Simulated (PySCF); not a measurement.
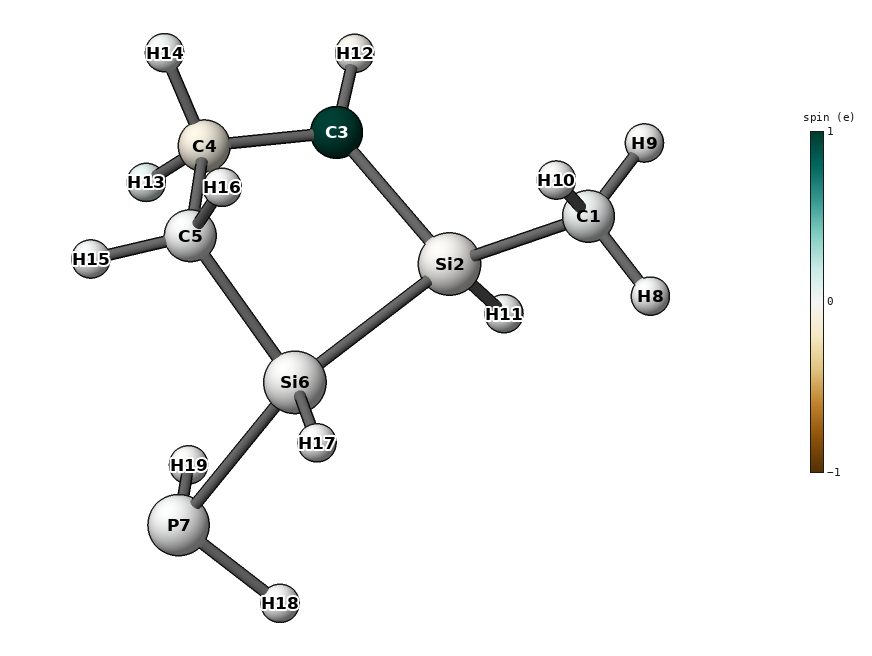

Atoms are coloured by their Mulliken spin populations. The species is neutral and a spin doublet. The geometry was computed by an optimisation with GFN2-xTB. No frequency run is at hand to confirm it as a minimum. Method: UKS B3LYP, pcH-1 on C H P Si, non-relativistic (PySCF 2.14.0).

List the Mulliken spin populations.

| atom | value (e) |
| --- | --- |
| C1 | 0.03 |
| Si2 | −0.02 |
| C3 | 0.98 |
| C4 | −0.08 |
| C5 | 0.01 |
| Si6 | 0.00 |
| P7 | 0.00 |
| H8 | 0.00 |
| H9 | 0.00 |
| H10 | 0.00 |
| H11 | 0.03 |
| H12 | −0.04 |
| H13 | 0.06 |
| H14 | 0.02 |
| H15 | 0.00 |
| H16 | 0.00 |
| H17 | 0.00 |
| H18 | 0.00 |
| H19 | 0.00 |

Mulliken values depend strongly on the basis set. The geometry is semi-empirical. Around P, Si such bond lengths and angles can be off by a tenth of an ångström or more and by several degrees, and values that hang on the shape move with them.

Run time: the PySCF run behind this (19 atoms in its input) took 2.3 min of wall time on one thread of Arm Neoverse V1, with a peak memory of 1.2 GiB. The host was shared, so the time is rough.
